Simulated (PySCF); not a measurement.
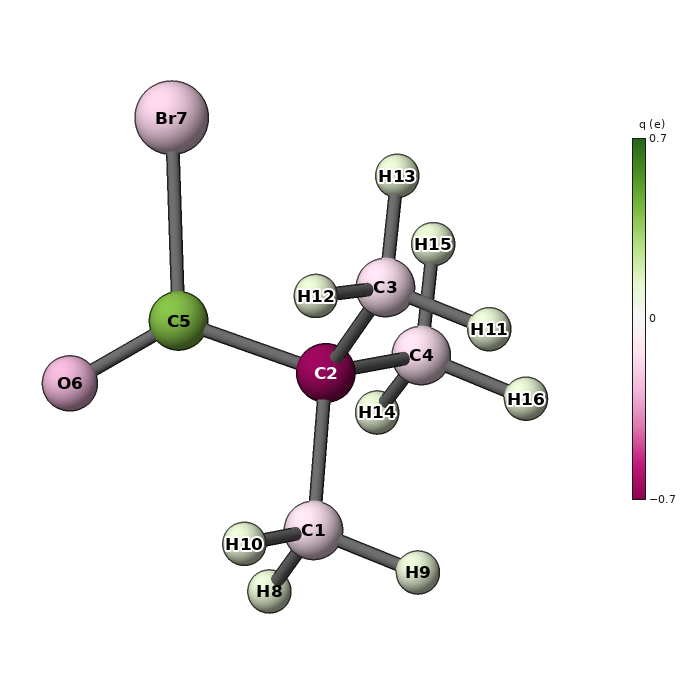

Atoms are coloured by their Mulliken charges. The geometry was computed by an optimisation with GFN2-xTB. No frequency run is at hand to confirm it as a minimum. Method: PBE0/pcSseg-1, gas phase (PySCF 2.14.0).

**Which atom carries the highest charge (most positive or least negative)?**

C5 (0.40 e).

**And the lowest?**

C2 (−0.66 e).

List the Mulliken charges.

| atom | value (e) |
| --- | --- |
| C1 | −0.13 |
| C2 | −0.66 |
| C3 | −0.14 |
| C4 | −0.14 |
| C5 | 0.40 |
| O6 | −0.27 |
| Br7 | −0.18 |
| H8 | 0.12 |
| H9 | 0.12 |
| H10 | 0.12 |
| H11 | 0.12 |
| H12 | 0.12 |
| H13 | 0.13 |
| H14 | 0.12 |
| H15 | 0.13 |
| H16 | 0.12 |

Mulliken values depend strongly on the basis set and can even reverse the polarity of a bond. The geometry is semi-empirical. Around Br such bond lengths and angles can be off by a tenth of an ångström or more and by several degrees, and values that hang on the shape move with them.

Timing: the PBE0/pcSseg-1 NMR shielding run behind this (16 atoms in its input) took 28 s on one thread (processor not recorded).
